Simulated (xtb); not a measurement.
# Property calculation of C₂H₆OSSi

System: C₂H₆OSSi.
Method: GFN2-xTB, GBSA solvent dmso (xtb 6.7.1).

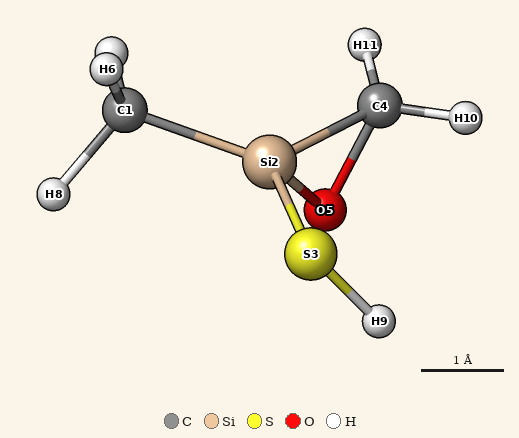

The input geometry (ball-and-stick view, seen at an oblique angle; atoms are numbered from 1 in the order of the input). Bond lengths as drawn: C–H 1.08 to 1.36 Å, C–O 1.48 Å, C–Si 1.85 to 1.88 Å, H–S 1.32 Å, O–Si 1.65 Å and S–Si 2.15 Å.

## The input (struc.xyz)
```
11
C2H6OSSi
C     -1.242036    -0.879272    -0.714102
Si     0.320384    -0.111762     0.000568
S      1.907364     0.078438    -1.431022
C      0.712284    -0.038432     1.802228
O      0.229994     1.146578     1.059418
H     -1.007976    -1.793382    -1.248662
H     -1.955476    -1.109452     0.070038
H     -1.834780    -0.025500    -1.587800
H      2.404944     1.192268    -0.917542
H      1.714134     0.115228     2.177228
H      0.002104    -0.339332     2.557728
```

Launch command:
```bash
xtb struc.xyz --fod --gbsa dmso --gfn 2 --molden | tee run.log
```

## The program's output
```
* xtb version 6.7.1
   ID    Z sym.   atoms
    1    6 C      1, 4
    2   14 Si     2
    3   16 S      3
    4    8 O      5
    5    1 H      6-11

           -------------------------------------------------
          |                Calculation Setup                |
           -------------------------------------------------

          program call               : xtb struc.xyz --fod --gbsa dmso --gfn 2 --molden
          coordinate file            : struc.xyz
          omp threads                :                     1

           -------------------------------------------------
          |                 G F N 2 - x T B                 |
           -------------------------------------------------

      * Hamiltonian:
        H0-scaling (s, p, d)           1.850000    2.230000    2.230000
        zeta-weighting                 0.500000
      * Dispersion:
        s8                             2.700000
        a1                             0.520000
        a2                             5.000000
        s9                             5.000000
      * Repulsion:
        kExp                           1.500000    1.000000
        rExp                           1.000000
      * Coulomb:
        alpha                          2.000000
        third order                    shell-resolved
        anisotropic                    true
        a3                             3.000000
        a5                             4.000000
        cn-shift                       1.200000
        cn-exp                         4.000000
        max-rad                        5.000000

      * Solvation model:               GBSA
        Solvent                        dmso
        Parameter file                 internal GFN2-xTB/GBSA
        Dielectric constant                4.6680E+01
        Reference state                gsolv [1 M gas/solution]
        Free energy shift                  5.1617E-03 Eh       3.2390E+00 kcal/mol
        Temperature                        2.9815E+02 K
        Density                            1.1000E+00 kg/L
        Solvent mass                       7.8130E+01 g/mol
        Interaction kernel             Still
        Born radius scaling (c1)           1.6395E+00
        Born radii integrator          GBOBC
        Born offset                        2.2292E-03 a0       4.2127E-03 AA
        H-bond correction              true
        Ion screening                  false
        Surface tension                    1.0000E-05 Eh       1.5569E+01 dyn/cm
        Grid points                               230 per atom

          ...................................................
          :                      SETUP                      :
          :.................................................:
          :  # basis functions                  38          :
          :  # atomic orbitals                  36          :
          :  # shells                           18          :
          :  # electrons                        30          :
          :  max. iterations                   250          :
          :  Hamiltonian                  GFN2-xTB          :
          :  restarted?                      false          :
          :  GBSA solvation                   true          :
          :  PC potential                    false          :
          :  electronic temp.         5000.0000000     K    :
          :  accuracy                    1.0000000          :
          :  -> integral cutoff          0.2500000E+02      :
          :  -> integral neglect         0.1000000E-07      :
          :  -> SCF convergence          0.1000000E-05 Eh   :
          :  -> wf. convergence          0.1000000E-03 e    :
          :  Broyden damping             0.4000000          :
          :  net charge                          0          :
          :  unpaired electrons                  0          :
          ...................................................

 iter      E             dE          RMSdq      gap      omega  full diag
   1    -16.3875838 -0.163876E+02  0.621E+00    5.12       0.0  T
   2    -16.4614813 -0.738976E-01  0.287E+00    4.22       1.0  T
   3    -16.4691309 -0.764958E-02  0.229E+00    4.93       1.0  T
   4    -16.4974184 -0.282875E-01  0.635E-01    4.48       1.0  T
   5    -16.4987414 -0.132300E-02  0.337E-01    4.54       1.0  T
   6    -16.4987459 -0.453842E-05  0.114E-01    4.56       1.0  T
   7    -16.4986033  0.142615E-03  0.139E-01    4.52       1.0  T
   8    -16.4987672 -0.163899E-03  0.400E-02    4.54       1.0  T
   9    -16.4987774 -0.101702E-04  0.192E-02    4.55       1.6  T
  10    -16.4987746  0.276466E-05  0.198E-02    4.54       1.5  T
  11    -16.4987775 -0.292783E-05  0.348E-03    4.55       8.7  T
  12    -16.4987776 -0.227487E-07  0.150E-03    4.55      20.1  T
  13    -16.4987776 -0.174786E-08  0.545E-04    4.55      55.3  T
  14    -16.4987776 -0.902958E-10  0.194E-04    4.55     155.7  T

   *** convergence criteria satisfied after 14 iterations ***

         #    Occupation            Energy/Eh            Energy/eV
      -------------------------------------------------------------
         1        2.0000           -0.7913789             -21.5345
       ...           ...                  ...                  ...
         9        2.0000           -0.4819367             -13.1142
        10        2.0000           -0.4710411             -12.8177
        11        2.0000           -0.4671825             -12.7127
        12        1.9998           -0.4437738             -12.0757
        13        1.9991           -0.4209013             -11.4533
        14        1.9974           -0.4043575             -11.0031
        15        1.9902           -0.3831622             -10.4264 (HOMO)
        16        0.0105           -0.2160002              -5.8777 (LUMO)
        17        0.0029           -0.1953820              -5.3166
        18        0.0002           -0.1560642              -4.2467
        19        0.0001           -0.1386512              -3.7729
        20        0.0000           -0.0980007              -2.6667
       ...           ...                  ...                  ...
        36                          0.8093167              22.0226
      -------------------------------------------------------------
                  HL-Gap            0.1671621 Eh            4.5487 eV
             Fermi-level           -0.2990761 Eh           -8.1383 eV

 SCC (total)                   0 d,  0 h,  0 min,  0.004 sec
 SCC setup                      ...        0 min,  0.000 sec (  3.835%)
 Dispersion                     ...        0 min,  0.000 sec (  0.652%)
 classical contributions        ...        0 min,  0.000 sec (  0.323%)
 integral evaluation            ...        0 min,  0.001 sec ( 13.432%)
 iterations                     ...        0 min,  0.002 sec ( 56.017%)
 molecular gradient             ...        0 min,  0.001 sec ( 24.737%)
 printout                       ...        0 min,  0.000 sec (  0.844%)

         :::::::::::::::::::::::::::::::::::::::::::::::::::::
         ::                     SUMMARY                     ::
         :::::::::::::::::::::::::::::::::::::::::::::::::::::
         :: total energy             -16.360882598980 Eh    ::
         :: total w/o Gsasa/hb       -16.353071794349 Eh    ::
         :: gradient norm              0.097586217864 Eh/a0 ::
         :: HOMO-LUMO gap              4.548711841935 eV    ::
         ::.................................................::
         :: SCC energy               -16.498762642365 Eh    ::
         :: -> isotropic ES            0.052038600934 Eh    ::
         :: -> anisotropic ES         -0.001401224803 Eh    ::
         :: -> anisotropic XC          0.005792881870 Eh    ::
         :: -> dispersion             -0.006938340018 Eh    ::
         :: -> Gsolv                  -0.010275622306 Eh    ::
         ::    -> Gelec               -0.002464817675 Eh    ::
         ::    -> Gsasa               -0.010303163036 Eh    ::
         ::    -> Ghb                 -0.002669379741 Eh    ::
         ::    -> Gshift               0.005161738145 Eh    ::
         :: repulsion energy           0.137880043385 Eh    ::
         :: add. restraining           0.000000000000 Eh    ::
         :: total charge              -0.000000000000 e     ::
         :::::::::::::::::::::::::::::::::::::::::::::::::::::

           -------------------------------------------------
          |                Property Printout                |
           -------------------------------------------------

    * Orbital Energies and Occupations

         #    Occupation            Energy/Eh            Energy/eV
      -------------------------------------------------------------
         1        2.0000           -0.7913789             -21.5345
       ...           ...                  ...                  ...
         3        2.0000           -0.6332840             -17.2325
         4        2.0000           -0.5972917             -16.2531
         5        2.0000           -0.5676793             -15.4473
         6        2.0000           -0.5258949             -14.3103
         7        2.0000           -0.5193088             -14.1311
         8        2.0000           -0.4973458             -13.5335
         9        2.0000           -0.4819367             -13.1142
        10        2.0000           -0.4710411             -12.8177
        11        2.0000           -0.4671825             -12.7127
        12        1.9998           -0.4437738             -12.0757
        13        1.9991           -0.4209013             -11.4533
        14        1.9974           -0.4043575             -11.0031
        15        1.9902           -0.3831622             -10.4264 (HOMO)
        16        0.0105           -0.2160002              -5.8777 (LUMO)
        17        0.0029           -0.1953820              -5.3166
        18        0.0002           -0.1560642              -4.2467
        19        0.0001           -0.1386512              -3.7729
        20        0.0000           -0.0980007              -2.6667
        21        0.0000           -0.0719241              -1.9572
        22        0.0000           -0.0355006              -0.9660
        23                         -0.0162863              -0.4432
        24                         -0.0139281              -0.3790
        25                          0.0012870               0.0350
        26                          0.0329540               0.8967
       ...                                ...                  ...
        36                          0.8093167              22.0226
      -------------------------------------------------------------
                  HL-Gap            0.1671621 Eh            4.5487 eV
             Fermi-level           -0.2990761 Eh           -8.1383 eV

     #   Z          covCN         q      C6AA      α(0)
     1   6 C        3.375    -0.183    28.901     8.392
     2  14 Si       3.403     0.563   104.893    20.150
     3  16 S        1.798    -0.399   158.637    21.199
     4   6 C        3.572    -0.048    22.261     6.862
     5   8 O        1.609    -0.428    21.421     6.247
     6   1 H        0.925     0.074     2.041     2.234
     7   1 H        0.925     0.076     2.018     2.222
     8   1 H        0.647     0.044     2.702     2.645
     9   1 H        0.923     0.214     1.031     1.588
    10   1 H        0.926     0.048     2.346     2.395
    11   1 H        0.926     0.038     2.478     2.462

 Mol. C6AA /au·bohr⁶  :       2101.388194
 Mol. C8AA /au·bohr⁸  :      77111.570707
 Mol. α(0) /au        :         76.395070

NFOD :     0.0273

 Loewdin FODpop      n(s)   n(p)   n(d)
     1C     0.0010   0.000  0.001  0.000
     2Si    0.0094   0.000  0.005  0.004
     3S     0.0093   0.000  0.008  0.002
     4C     0.0046   0.000  0.004  0.000
     5O     0.0017   0.000  0.002  0.000
     6H     0.0000   0.000  0.000  0.000
     7H     0.0000   0.000  0.000  0.000
     8H     0.0008   0.001  0.000  0.000
     9H     0.0002   0.000  0.000  0.000
    10H     0.0002   0.000  0.000  0.000
    11H     0.0002   0.000  0.000  0.000

Wiberg/Mayer (AO) data.
largest (>0.10) Wiberg bond orders for each atom

 ---------------------------------------------------------------------------
     #   Z sym  total        # sym  WBO       # sym  WBO       # sym  WBO
 ---------------------------------------------------------------------------
     1   6 C    3.985 --     6 H    0.985     7 H    0.980     8 H    0.955
                             2 Si   0.904
     2  14 Si   3.843 --     5 O    1.094     3 S    0.940     1 C    0.904
                             4 C    0.838
     3  16 S    2.061 --     2 Si   0.940     9 H    0.936
     4   6 C    3.853 --    11 H    0.991    10 H    0.985     5 O    0.929
                             2 Si   0.838
     5   8 O    2.131 --     2 Si   1.094     4 C    0.929
     6   1 H    0.994 --     1 C    0.985
     7   1 H    0.994 --     1 C    0.980
     8   1 H    0.997 --     1 C    0.955
     9   1 H    0.954 --     3 S    0.936
    10   1 H    0.997 --     4 C    0.985
    11   1 H    0.998 --     4 C    0.991
 ---------------------------------------------------------------------------

Topologies differ in total number of bonds
Writing topology from bond orders to xtbtopo.mol

MOs/occ written to file <molden.input>

molecular dipole:
                 x           y           z       tot (Debye)
 q only:       -0.363      -0.743       0.019
   full:       -0.568      -0.544       0.248       2.096
molecular quadrupole (traceless):
                xx          xy          yy          xz          yz          zz
 q only:        1.900       2.857       0.675       3.624      -3.640      -2.575
  q+dip:        1.913       4.349       0.666       6.074      -3.390      -2.579
   full:        1.413       4.514       1.008       5.451      -3.410      -2.421

 cube_pthr     :   0.050
 cube_step     :   0.400
 cube_boundoffset     :   3.000
 non-zero P (%):   0.000   nmat:       0
 Grid Boundaries (x y z) :
   7.5446855050491806        5.2530599871489638        7.8334054212731896
  -6.6953140832682809       -6.3890008168240549       -6.0005071406723349
 Total # of points       37800
 writing fod.cub
 N    (numint) :  0.000
cpu  time for cube

           -------------------------------------------------
          | TOTAL ENERGY              -16.360882598980 Eh   |
          | GRADIENT NORM               0.097586217864 Eh/α |
          | HOMO-LUMO GAP               4.548711841935 eV   |
           -------------------------------------------------

------------------------------------------------------------------------
------------------------------------------------------------------------
 total:
 *  cpu-time:     0 d,  0 h,  0 min,  0.024 sec
 * ratio c/w:     1.000 speedup
 SCF:
 *  cpu-time:     0 d,  0 h,  0 min,  0.004 sec
 * ratio c/w:     1.000 speedup
```

## File fod
```
0.00096676
    0.00939522
    0.00931223
    0.00455099
    0.00165267
    0.00002250
    0.00004349
    0.00080319
    0.00022505
    0.00016696
    0.00018217
```

## Standard error
```
normal termination of xtb
```

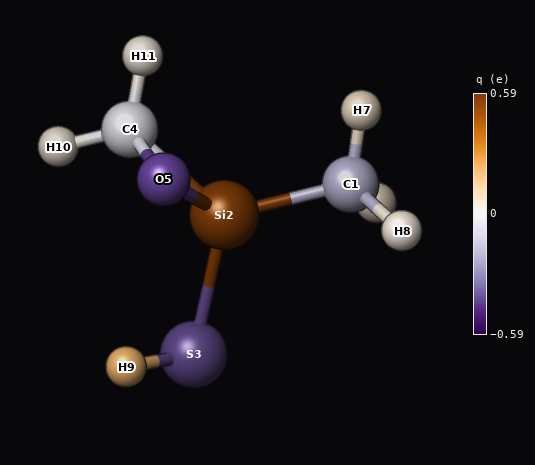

Mulliken charges, as the colour of each atom (ball-and-stick view, seen on its broad side; atoms are numbered from 1 in the order of the input). By element: C −0.18 to −0.05, Si +0.56, S −0.40, O −0.43 and H +0.04 to +0.21 e.

## Summary

| quantity | value |
| --- | --- |
| outcome | converged |
| electrons treated | 30 |
| total energy | −16.360883 hartree |
| dispersion energy | −0.006938 hartree |
| solvation energy | −0.010276 hartree |
| basis functions | 38 |
| HOMO | −10.43 eV |
| LUMO | −5.88 eV |
| dipole moment | 2.10 D |
| hardware | 1 thread of AMD EPYC (Zen 5), 16 GiB of memory available, shared host |
| peak memory | 0.077 GiB |
